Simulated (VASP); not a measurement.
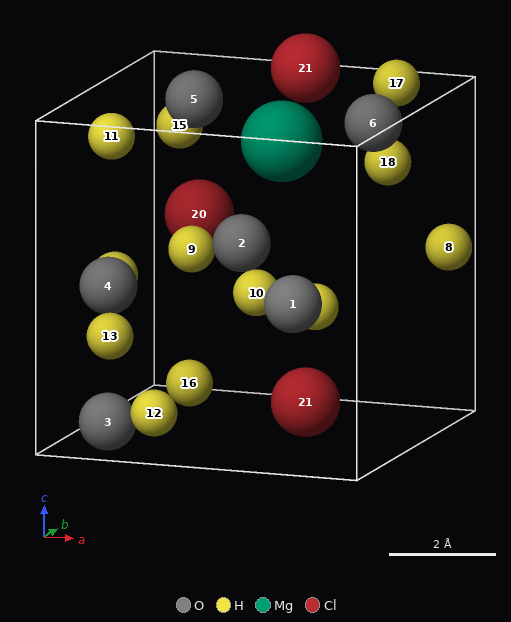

Figure 1. The starting structure (spheres-only view of the cell of the calculation, seen slightly off an axis; bonded neighbours outside the cell are drawn too; atoms are numbered from 1 in the order of the input).

MgH₁₂Cl₂O₆: molecular dynamics (part 1 of 6)

The run: molecular dynamics of MgH₁₂Cl₂O₆ (disordered cell, 21 atoms in the cell). Method and program: Kohn-Sham DFT of a periodic cell, PBE with D3(BJ), VASP PAW PBE potentials, recommended, no spin polarisation (VASP 6.6.1).

It belongs to a series of runs on one base structure; here: dynamics from the last frame of the run before.

### INCAR
```
SYSTEM = MgH12Cl2O6
ALGO = Normal
EDIFF = 1E-5
ENCUT = 520
GGA = PE
IBRION = 0
ISIF = 2
ISMEAR = -1
ISYM = 0
IVDW = 12
LASPH = .TRUE.
LCHARG = .FALSE.
LREAL = Auto
LWAVE = .FALSE.
MDALGO = 2
NBANDS = 48
NELM = 100
NELMIN = 4
NSW = 40
POTIM = 0.5
PREC = Accurate
RANDOM_SEED = 390191 0 0
SIGMA = 0.02
SMASS = 0
TEBEG = 350.0
TEEND = 350.0
```

### KPOINTS
```
k-points
0
G
  1 1 1
  0 0 0
```

### POSCAR
```
MgH12Cl2O6
1.0
    6.4680880000      0.0000000000      0.0000000000
    0.0000000000      6.4680880000      0.0000000000
    0.0000000000      0.0000000000      6.4680880000
O H Mg Cl
6 12 1 2
Direct
    0.7878560400      1.0354440000      0.5044964000
    0.4842507100      0.4250363400      0.5822118800
    0.1787323000      0.1230048300      0.0876512900
    0.0870440100      0.3778593800      0.4341226000
    0.2637002800      0.6233889100      0.9547510800
    0.7359762100     -0.1438294900      0.8713597700
    0.8032749100      1.1817470900      0.4671422400
    0.9251263200      0.9799214300      0.4883121000
    0.3299637300      0.4222782100      0.5531944500
    0.5371329100      0.4078027000      0.4413175000
    0.1823693700      0.1454401700     -0.0627128300
    0.3258109800      0.1150190900      0.1263033800
    0.1122801900      0.3226224700      0.2965992800
    0.0538250600      0.5217054300      0.4335044000
    0.1852074600      0.7137782800      0.8522541500
    0.2357182400      0.6591950000      1.0954929700
    0.7668343400     -0.0324064200      0.9697472800
    0.7506272800     -0.0618045700      0.7383004200
    0.5478240800      0.5920588700      0.8571555300
    0.2071814000      0.8202917600      0.5654645400
    0.6865758700      0.4165814400      0.1236989000
```

Run on 1 thread of Intel Xeon (Sapphire Rapids), 64 GiB of memory available, shared host.

Launched with:
```bash
cat potpaw_PBE.64/O/POTCAR potpaw_PBE.64/H/POTCAR potpaw_PBE.64/Mg/POTCAR potpaw_PBE.64/Cl/POTCAR > POTCAR
mpirun -np 1 vasp_gam > vasp.out
```

### OSZICAR
```
N       E                     dE             d eps       ncg     rms          rms(c)
DAV:   1     0.564822879184E+03    0.56482E+03   -0.32831E+04    96   0.119E+03
DAV:   2    -0.416619895947E+02   -0.60648E+03   -0.57674E+03   128   0.293E+02
DAV:   3    -0.106465175226E+03   -0.64803E+02   -0.64427E+02   120   0.104E+02
DAV:   4    -0.107551654152E+03   -0.10865E+01   -0.10843E+01   120   0.148E+01
DAV:   5    -0.107568421442E+03   -0.16767E-01   -0.16761E-01   120   0.180E+00    0.189E+01
DAV:   6    -0.979916570815E+02    0.95768E+01   -0.31495E+01   112   0.239E+01    0.750E+00
DAV:   7    -0.978091277218E+02    0.18253E+00   -0.12592E+00   112   0.461E+00    0.483E+00
DAV:   8    -0.977480864716E+02    0.61041E-01   -0.40238E-01   128   0.318E+00    0.774E-01
DAV:   9    -0.977448744833E+02    0.32120E-02   -0.42587E-02   120   0.109E+00    0.356E-01
DAV:  10    -0.977493049802E+02   -0.44305E-02   -0.13425E-02   112   0.489E-01    0.215E-01
DAV:  11    -0.977495628265E+02   -0.25785E-03   -0.69663E-04   120   0.136E-01    0.133E-01
DAV:  12    -0.977501936200E+02   -0.63079E-03   -0.12039E-03   112   0.185E-01    0.382E-02
DAV:  13    -0.977501861872E+02    0.74328E-05   -0.11221E-04   120   0.619E-02    0.216E-02
DAV:  14    -0.977501885913E+02   -0.24041E-05   -0.46798E-05   120   0.351E-02
      1 T=   350. E= -.97901101E+02 F= -.98805190E+02 E0= -.98805190E+02  EK= 0.90409E+00 SP= 0.00E+00 SK= 0.00E+00
       N       E                     dE             d eps       ncg     rms          rms(c)
DAV:   1    -0.977169383460E+02    0.33248E-01   -0.13316E+00   104   0.570E+00    0.395E-01
DAV:   2    -0.977186819234E+02   -0.17436E-02   -0.33711E-02   120   0.875E-01    0.267E-01
DAV:   3    -0.977183571246E+02    0.32480E-03   -0.43906E-03   128   0.377E-01    0.123E-01
DAV:   4    -0.977183042088E+02    0.52916E-04   -0.56531E-04   120   0.148E-01    0.663E-02
DAV:   5    -0.977183259012E+02   -0.21692E-04   -0.22875E-04   120   0.859E-02    0.158E-02
DAV:   6    -0.977183239562E+02    0.19450E-05   -0.35016E-05   112   0.321E-02
      2 T=   338. E= -.97899928E+02 F= -.98773331E+02 E0= -.98773331E+02  EK= 0.87341E+00 SP= -.65E-05 SK= 0.38E-08
       N       E                     dE             d eps       ncg     rms          rms(c)
DAV:   1    -0.976401333763E+02    0.78193E-01   -0.13551E-02   112   0.153E+00    0.868E-02
DAV:   2    -0.976410521884E+02   -0.91881E-03   -0.10027E-02   120   0.474E-01    0.567E-02
DAV:   3    -0.976410430369E+02    0.91516E-05   -0.12313E-04   120   0.548E-02    0.384E-02
DAV:   4    -0.976410369678E+02    0.60690E-05   -0.21481E-05   112   0.262E-02
      3 T=   309. E= -.97898184E+02 F= -.98696055E+02 E0= -.98696055E+02  EK= 0.79855E+00 SP= -.73E-03 SK= 0.46E-04
       N       E                     dE             d eps       ncg     rms          rms(c)
DAV:   1    -0.975465580421E+02    0.94485E-01   -0.30108E-03   136   0.128E+00    0.447E-02
DAV:   2    -0.975468951629E+02   -0.33712E-03   -0.35620E-03   112   0.285E-01    0.313E-02
DAV:   3    -0.975468899266E+02    0.52362E-05   -0.22416E-05   120   0.266E-02    0.224E-02
DAV:   4    -0.975468869705E+02    0.29561E-05   -0.27021E-05   104   0.311E-02
      4 T=   274. E= -.97895805E+02 F= -.98601916E+02 E0= -.98601916E+02  EK= 0.70950E+00 SP= -.40E-02 SK= 0.57E-03
       N       E                     dE             d eps       ncg     rms          rms(c)
DAV:   1    -0.974742935651E+02    0.72596E-01   -0.22297E-03   136   0.113E+00    0.456E-02
DAV:   2    -0.974745572139E+02   -0.26365E-03   -0.28688E-03   120   0.261E-01    0.374E-02
DAV:   3    -0.974745526214E+02    0.45925E-05   -0.35286E-05   128   0.303E-02    0.259E-02
DAV:   4    -0.974745505838E+02    0.20375E-05   -0.74623E-06    64   0.183E-02
      5 T=   249. E= -.97894139E+02 F= -.98529584E+02 E0= -.98529584E+02  EK= 0.64471E+00 SP= -.12E-01 SK= 0.26E-02
       N       E                     dE             d eps       ncg     rms          rms(c)
DAV:   1    -0.974509361109E+02    0.23617E-01   -0.22464E-03   152   0.100E+00    0.334E-02
DAV:   2    -0.974510974782E+02   -0.16137E-03   -0.17333E-03   104   0.201E-01    0.193E-02
DAV:   3    -0.974510959034E+02    0.15748E-05   -0.17960E-05   104   0.219E-02    0.126E-02
DAV:   4    -0.974510950269E+02    0.87650E-06   -0.46594E-06    72   0.125E-02
      6 T=   244. E= -.97894264E+02 F= -.98506120E+02 E0= -.98506120E+02  EK= 0.63096E+00 SP= -.26E-01 SK= 0.68E-02
       N       E                     dE             d eps       ncg     rms          rms(c)
DAV:   1    -0.974743516058E+02   -0.23256E-01   -0.55017E-04   160   0.104E+00    0.204E-02
DAV:   2    -0.974744576299E+02   -0.10602E-03   -0.10990E-03   104   0.163E-01    0.175E-02
DAV:   3    -0.974744562582E+02    0.13717E-05   -0.64794E-06    96   0.138E-02    0.132E-02
DAV:   4    -0.974744549204E+02    0.13378E-05   -0.57297E-06    72   0.138E-02
      7 T=   258. E= -.97895920E+02 F= -.98529456E+02 E0= -.98529456E+02  EK= 0.66738E+00 SP= -.47E-01 SK= 0.13E-01
       N       E                     dE             d eps       ncg     rms          rms(c)
DAV:   1    -0.975178009715E+02   -0.43345E-01   -0.92627E-04   144   0.115E+00    0.324E-02
DAV:   2    -0.975179496471E+02   -0.14868E-03   -0.16154E-03   112   0.203E-01    0.225E-02
DAV:   3    -0.975179468574E+02    0.27896E-05   -0.15680E-05   104   0.206E-02    0.144E-02
DAV:   4    -0.975179458879E+02    0.96952E-06   -0.61209E-06    64   0.127E-02
      8 T=   282. E= -.97897816E+02 F= -.98572911E+02 E0= -.98572911E+02  EK= 0.72935E+00 SP= -.73E-01 SK= 0.19E-01
       N       E                     dE             d eps       ncg     rms          rms(c)
DAV:   1    -0.975510959587E+02   -0.33149E-01   -0.14768E-03   144   0.126E+00    0.383E-02
DAV:   2    -0.975513397150E+02   -0.24376E-03   -0.26048E-03   112   0.254E-01    0.296E-02
DAV:   3    -0.975513361307E+02    0.35843E-05   -0.23726E-05   128   0.235E-02    0.206E-02
DAV:   4    -0.975513340615E+02    0.20692E-05   -0.69185E-06    64   0.149E-02
      9 T=   305. E= -.97898989E+02 F= -.98606260E+02 E0= -.98606260E+02  EK= 0.78738E+00 SP= -.10E+00 SK= 0.23E-01
       N       E                     dE             d eps       ncg     rms          rms(c)
DAV:   1    -0.975567534246E+02   -0.54173E-02   -0.14749E-03   128   0.132E+00    0.416E-02
DAV:   2    -0.975570611225E+02   -0.30770E-03   -0.33078E-03   120   0.273E-01    0.315E-02
DAV:   3    -0.975570557294E+02    0.53931E-05   -0.28221E-05   128   0.269E-02    0.216E-02
DAV:   4    -0.975570528389E+02    0.28905E-05   -0.99210E-06    80   0.168E-02
     10 T=   318. E= -.97899311E+02 F= -.98611948E+02 E0= -.98611948E+02  EK= 0.82276E+00 SP= -.14E+00 SK= 0.27E-01
       N       E                     dE             d eps       ncg     rms          rms(c)
DAV:   1    -0.975323238989E+02    0.24732E-01   -0.10378E-03   128   0.131E+00    0.346E-02
DAV:   2    -0.975326404538E+02   -0.31655E-03   -0.33107E-03   112   0.267E-01    0.312E-02
DAV:   3    -0.975326351817E+02    0.52720E-05   -0.18341E-05   112   0.231E-02    0.233E-02
DAV:   4    -0.975326306269E+02    0.45549E-05   -0.22508E-05   104   0.250E-02
     11 T=   322. E= -.97899069E+02 F= -.98587513E+02 E0= -.98587513E+02  EK= 0.83118E+00 SP= -.17E+00 SK= 0.29E-01
       N       E                     dE             d eps       ncg     rms          rms(c)
DAV:   1    -0.974858790000E+02    0.46756E-01   -0.11002E-03   128   0.125E+00    0.390E-02
DAV:   2    -0.974861695574E+02   -0.29056E-03   -0.31370E-03   104   0.263E-01    0.279E-02
DAV:   3    -0.974861658878E+02    0.36696E-05   -0.20114E-05   112   0.240E-02    0.202E-02
DAV:   4    -0.974861623254E+02    0.35624E-05   -0.17080E-05    88   0.232E-02
     12 T=   317. E= -.97898423E+02 F= -.98541052E+02 E0= -.98541052E+02  EK= 0.81941E+00 SP= -.21E+00 SK= 0.32E-01
       N       E                     dE             d eps       ncg     rms          rms(c)
DAV:   1    -0.974323057610E+02    0.53860E-01   -0.12002E-03   128   0.119E+00    0.408E-02
DAV:   2    -0.974325781132E+02   -0.27235E-03   -0.29406E-03   120   0.256E-01    0.244E-02
DAV:   3    -0.974325761381E+02    0.19752E-05   -0.21878E-05   104   0.235E-02    0.168E-02
DAV:   4    -0.974325742822E+02    0.18558E-05   -0.57300E-06    72   0.141E-02
     13 T=   310. E= -.97897389E+02 F= -.98487483E+02 E0= -.98487483E+02  EK= 0.80198E+00 SP= -.25E+00 SK= 0.36E-01
       N       E                     dE             d eps       ncg     rms          rms(c)
DAV:   1    -0.973912963759E+02    0.41280E-01   -0.15761E-03   128   0.115E+00    0.321E-02
DAV:   2    -0.973915666587E+02   -0.27028E-03   -0.27859E-03   120   0.250E-01    0.293E-02
DAV:   3    -0.973915626705E+02    0.39882E-05   -0.16622E-05   104   0.210E-02    0.223E-02
DAV:   4    -0.973915579867E+02    0.46838E-05   -0.10616E-05    72   0.186E-02
     14 T=   309. E= -.97896136E+02 F= -.98446478E+02 E0= -.98446478E+02  EK= 0.79884E+00 SP= -.29E+00 SK= 0.41E-01
       N       E                     dE             d eps       ncg     rms          rms(c)
DAV:   1    -0.973832633032E+02    0.82994E-02   -0.19101E-03   112   0.112E+00    0.384E-02
DAV:   2    -0.973834719932E+02   -0.20869E-03   -0.22620E-03   112   0.233E-01    0.257E-02
DAV:   3    -0.973834692315E+02    0.27617E-05   -0.24631E-05   120   0.241E-02    0.170E-02
DAV:   4    -0.973834675777E+02    0.16538E-05   -0.32596E-06    72   0.117E-02
     15 T=   321. E= -.97895254E+02 F= -.98438378E+02 E0= -.98438378E+02  EK= 0.83090E+00 SP= -.33E+00 SK= 0.45E-01
       N       E                     dE             d eps       ncg     rms          rms(c)
DAV:   1    -0.974197735017E+02   -0.36304E-01   -0.14990E-03   128   0.117E+00    0.338E-02
DAV:   2    -0.974199517485E+02   -0.17825E-03   -0.19194E-03   112   0.220E-01    0.264E-02
DAV:   3    -0.974199471059E+02    0.46427E-05   -0.22304E-05   120   0.247E-02    0.177E-02
DAV:   4    -0.974199449701E+02    0.21358E-05   -0.49513E-06    72   0.131E-02
     16 T=   352. E= -.97895632E+02 F= -.98474818E+02 E0= -.98474818E+02  EK= 0.91045E+00 SP= -.38E+00 SK= 0.47E-01
       N       E                     dE             d eps       ncg     rms          rms(c)
DAV:   1    -0.974924885809E+02   -0.72541E-01   -0.79469E-04   112   0.129E+00    0.289E-02
DAV:   2    -0.974926871416E+02   -0.19856E-03   -0.20772E-03   120   0.231E-01    0.261E-02
DAV:   3    -0.974926836268E+02    0.35148E-05   -0.12551E-05    88   0.208E-02    0.193E-02
DAV:   4    -0.974926814078E+02    0.22190E-05   -0.15245E-05    88   0.220E-02
     17 T=   398. E= -.97897702E+02 F= -.98547502E+02 E0= -.98547502E+02  EK= 0.10293E+01 SP= -.42E+00 SK= 0.44E-01
       N       E                     dE             d eps       ncg     rms          rms(c)
DAV:   1    -0.975708686534E+02   -0.78185E-01   -0.82755E-04   136   0.147E+00    0.331E-02
DAV:   2    -0.975711313515E+02   -0.26270E-03   -0.27581E-03   104   0.267E-01    0.328E-02
DAV:   3    -0.975711268518E+02    0.44997E-05   -0.17817E-05   112   0.234E-02    0.249E-02
DAV:   4    -0.975711239187E+02    0.29331E-05   -0.23823E-05   104   0.267E-02
     18 T=   447. E= -.97900752E+02 F= -.98625893E+02 E0= -.98625893E+02  EK= 0.11555E+01 SP= -.46E+00 SK= 0.35E-01
       N       E                     dE             d eps       ncg     rms          rms(c)
DAV:   1    -0.976156200349E+02   -0.44493E-01   -0.13514E-03   144   0.160E+00    0.426E-02
DAV:   2    -0.976159569271E+02   -0.33689E-03   -0.36086E-03   112   0.303E-01    0.341E-02
DAV:   3    -0.976159535521E+02    0.33750E-05   -0.28944E-05   120   0.281E-02    0.244E-02
DAV:   4    -0.976159517153E+02    0.18368E-05   -0.14083E-05    96   0.201E-02
     19 T=   482. E= -.97903198E+02 F= -.98670682E+02 E0= -.98670682E+02  EK= 0.12455E+01 SP= -.50E+00 SK= 0.22E-01
       N       E                     dE             d eps       ncg     rms          rms(c)
DAV:   1    -0.975997954780E+02    0.16158E-01   -0.17613E-03   112   0.168E+00    0.464E-02
DAV:   2    -0.976002089991E+02   -0.41352E-03   -0.43802E-03   112   0.333E-01    0.363E-02
DAV:   3    -0.976002052218E+02    0.37773E-05   -0.33398E-05   120   0.291E-02    0.264E-02
DAV:   4    -0.976002021470E+02    0.30748E-05   -0.12757E-05    88   0.200E-02
     20 T=   490. E= -.97903758E+02 F= -.98654913E+02 E0= -.98654913E+02  EK= 0.12673E+01 SP= -.53E+00 SK= 0.11E-01
       N       E                     dE             d eps       ncg     rms          rms(c)
DAV:   1    -0.975231893076E+02    0.77016E-01   -0.21037E-03    96   0.165E+00    0.508E-02
DAV:   2    -0.975235786628E+02   -0.38936E-03   -0.42620E-03   112   0.326E-01    0.342E-02
DAV:   3    -0.975235758841E+02    0.27787E-05   -0.43247E-05   128   0.318E-02    0.243E-02
DAV:   4    -0.975235727031E+02    0.31810E-05   -0.10250E-05    88   0.189E-02
     21 T=   471. E= -.97902195E+02 F= -.98578278E+02 E0= -.98578278E+02  EK= 0.12171E+01 SP= -.55E+00 SK= 0.41E-02
       N       E                     dE             d eps       ncg     rms          rms(c)
DAV:   1    -0.974131887048E+02    0.11039E+00   -0.28393E-03   128   0.150E+00    0.543E-02
DAV:   2    -0.974135804980E+02   -0.39179E-03   -0.43352E-03   120   0.322E-01    0.324E-02
DAV:   3    -0.974135785334E+02    0.19647E-05   -0.44791E-05   120   0.313E-02    0.225E-02
DAV:   4    -0.974135760162E+02    0.25172E-05   -0.10061E-05    88   0.181E-02
     22 T=   434. E= -.97899321E+02 F= -.98468285E+02 E0= -.98468285E+02  EK= 0.11232E+01 SP= -.56E+00 SK= 0.99E-03
       N       E                     dE             d eps       ncg     rms          rms(c)
DAV:   1    -0.973136483972E+02    0.99930E-01   -0.42244E-03   112   0.133E+00    0.528E-02
DAV:   2    -0.973140027926E+02   -0.35440E-03   -0.38558E-03   120   0.302E-01    0.339E-02
DAV:   3    -0.973139988299E+02    0.39627E-05   -0.36174E-05   120   0.303E-02    0.229E-02
DAV:   4    -0.973139965873E+02    0.22426E-05   -0.10870E-05    80   0.188E-02
     23 T=   399. E= -.97896753E+02 F= -.98368710E+02 E0= -.98368710E+02  EK= 0.10315E+01 SP= -.56E+00 SK= 0.12E-03
       N       E                     dE             d eps       ncg     rms          rms(c)
DAV:   1    -0.972624920278E+02    0.51507E-01   -0.34088E-03    96   0.118E+00    0.428E-02
DAV:   2    -0.972627573104E+02   -0.26528E-03   -0.28083E-03   120   0.260E-01    0.312E-02
DAV:   3    -0.972627526083E+02    0.47021E-05   -0.21313E-05   112   0.258E-02    0.217E-02
DAV:   4    -0.972627504710E+02    0.21373E-05   -0.10358E-05    72   0.196E-02
     24 T=   380. E= -.97896096E+02 F= -.98317463E+02 E0= -.98317463E+02  EK= 0.98214E+00 SP= -.56E+00 SK= 0.32E-06
       N       E                     dE             d eps       ncg     rms          rms(c)
DAV:   1    -0.972692885431E+02   -0.65359E-02   -0.13640E-03   104   0.114E+00    0.329E-02
DAV:   2    -0.972695026081E+02   -0.21406E-03   -0.22630E-03   120   0.237E-01    0.242E-02
DAV:   3    -0.972695006335E+02    0.19745E-05   -0.14512E-05   104   0.206E-02    0.178E-02
DAV:   4    -0.972694991602E+02    0.14733E-05   -0.91634E-06    72   0.186E-02
     25 T=   381. E= -.97897606E+02 F= -.98324202E+02 E0= -.98324202E+02  EK= 0.98621E+00 SP= -.56E+00 SK= 0.92E-04
       N       E                     dE             d eps       ncg     rms          rms(c)
DAV:   1    -0.973118317175E+02   -0.42331E-01   -0.10536E-03   112   0.124E+00    0.328E-02
DAV:   2    -0.973120186226E+02   -0.18691E-03   -0.20226E-03   104   0.233E-01    0.233E-02
DAV:   3    -0.973120170263E+02    0.15963E-05   -0.17141E-05   112   0.208E-02    0.164E-02
DAV:   4    -0.973120159736E+02    0.10528E-05   -0.58136E-06    64   0.138E-02
     26 T=   396. E= -.97899910E+02 F= -.98366700E+02 E0= -.98366700E+02  EK= 0.10227E+01 SP= -.56E+00 SK= 0.47E-03
       N       E                     dE             d eps       ncg     rms          rms(c)
DAV:   1    -0.973552251726E+02   -0.43208E-01   -0.14210E-03   128   0.136E+00    0.394E-02
DAV:   2    -0.973554742850E+02   -0.24911E-03   -0.26992E-03   128   0.263E-01    0.292E-02
DAV:   3    -0.973554700139E+02    0.42710E-05   -0.26320E-05   128   0.254E-02    0.201E-02
DAV:   4    -0.973554678066E+02    0.22074E-05   -0.83234E-06    72   0.167E-02
     27 T=   409. E= -.97901498E+02 F= -.98410135E+02 E0= -.98410135E+02  EK= 0.10571E+01 SP= -.55E+00 SK= 0.15E-02
       N       E                     dE             d eps       ncg     rms          rms(c)
DAV:   1    -0.973741991374E+02   -0.18729E-01   -0.15500E-03   128   0.144E+00    0.437E-02
DAV:   2    -0.973745235683E+02   -0.32443E-03   -0.35326E-03   112   0.292E-01    0.360E-02
DAV:   3    -0.973745156220E+02    0.79463E-05   -0.32893E-05   128   0.294E-02    0.258E-02
DAV:   4    -0.973745109001E+02    0.47219E-05   -0.19614E-05    88   0.240E-02
     28 T=   411. E= -.97901886E+02 F= -.98429178E+02 E0= -.98429178E+02  EK= 0.10636E+01 SP= -.54E+00 SK= 0.34E-02
       N       E                     dE             d eps       ncg     rms          rms(c)
DAV:   1    -0.973613538607E+02    0.13162E-01   -0.13565E-03   128   0.145E+00    0.425E-02
DAV:   2    -0.973617155212E+02   -0.36166E-03   -0.39031E-03   120   0.297E-01    0.368E-02
DAV:   3    -0.973617069562E+02    0.85649E-05   -0.32107E-05   120   0.298E-02    0.271E-02
DAV:   4    -0.973617007060E+02    0.62502E-05   -0.29013E-05   104   0.285E-02
     29 T=   400. E= -.97901332E+02 F= -.98416398E+02 E0= -.98416398E+02  EK= 0.10346E+01 SP= -.53E+00 SK= 0.59E-02
       N       E                     dE             d eps       ncg     rms          rms(c)
```

Run time: the PBE+D3(BJ) dynamics run behind this (21 atoms in its input) took 5.6 min on one MPI rank of Intel Xeon Platinum 8488C (Sapphire Rapids). The machine was shared, so the time is rough.
